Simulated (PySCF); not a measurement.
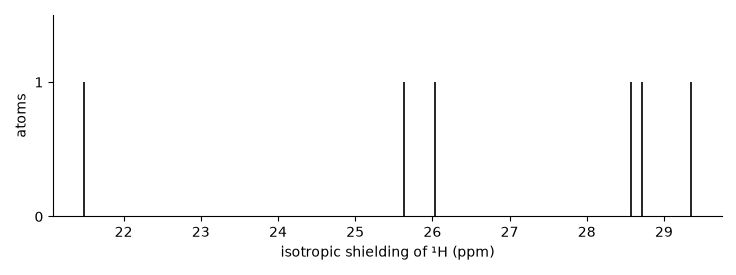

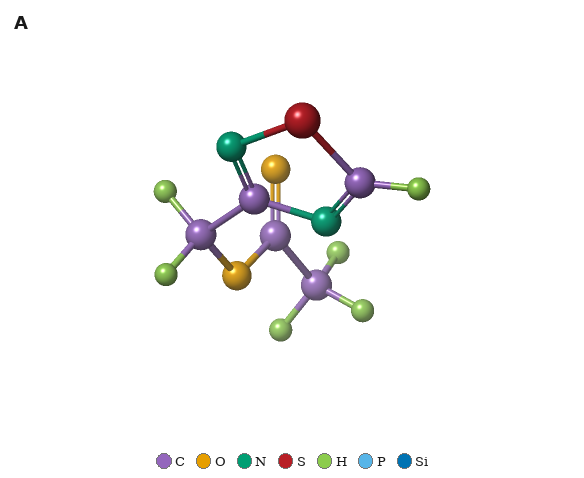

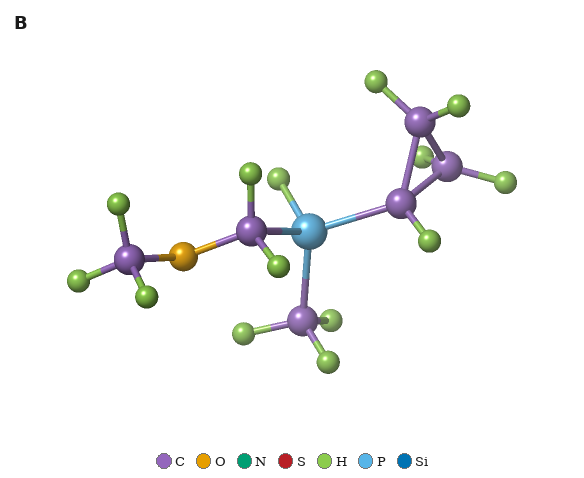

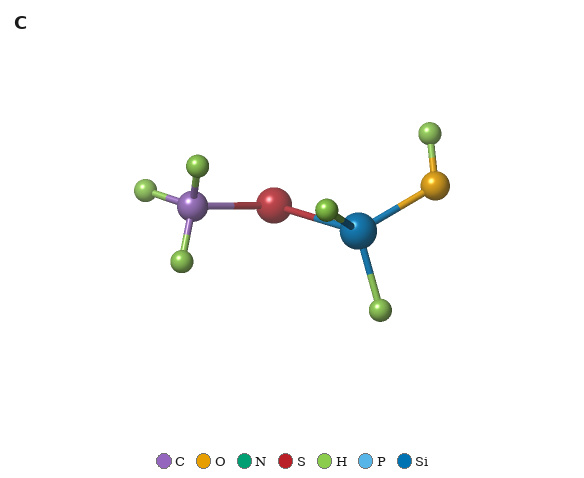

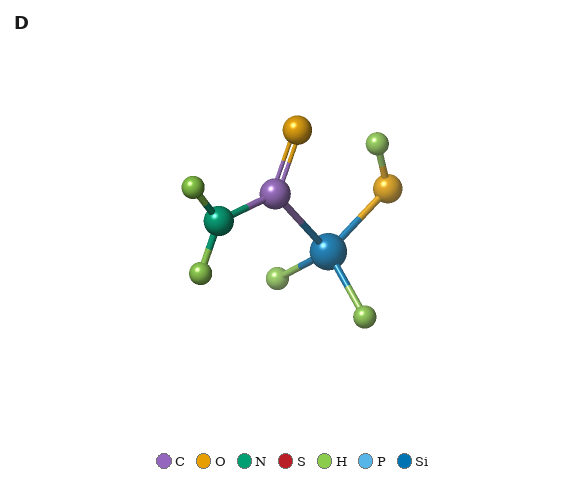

The sticks are computed shieldings of one of the molecules, for one fixed geometry (PBE0-D3(BJ)/def2-SVP) without averaging over rotations. Low shielding means a high chemical shift. Method: GIAO PBE0/pcSseg-1 NMR shielding, non-relativistic, IEF-PCM dimethylsulfoxide (PySCF 2.14.0).

Which molecule gives this pattern?

A, `CC(=O)OCc1ncsn1`. Its 6 H atoms give lines at 21.48, 25.64, 26.03, 28.57, 28.72, 29.36 ppm.

Cost: 4 timed runs behind this (PBE0/pcSseg-1 NMR shielding; inputs of 10 to 22 atoms) needed 8.2 to 35 s of wall time each, on one thread of Arm Neoverse V1 or Intel Xeon 6975P-C. The hosts were shared, so the times are rough.
